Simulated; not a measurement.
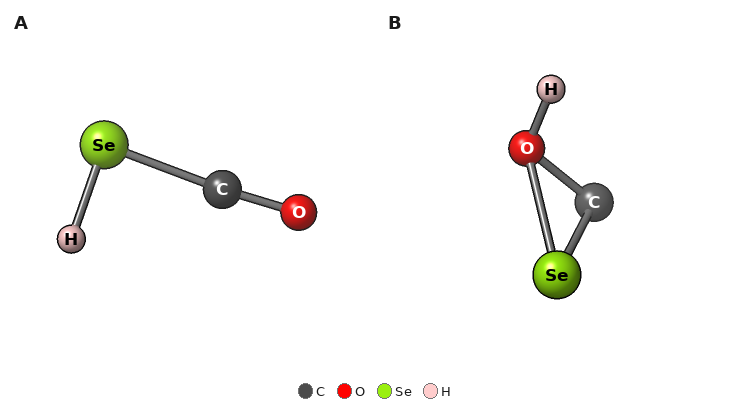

2 stationary structures of one formula. The species has charge +1 and is a spin singlet. Geometries: PBE-D4/def2-SVP. Electronic energies: PBE-D4/def2-SVP, without zero-point energy. No frequency run is at hand to confirm each as a minimum.

Question: Which is lowest in energy, and by how much?

Answer: A is lowest; B lies 420.5 kJ/mol above it (C1).

Time and hardware: of two timed runs behind this, the shorter took 6.5 s of wall time and the longer 18 s, on 2 threads of Intel Xeon Platinum 8488C. Shared hosts; development build.
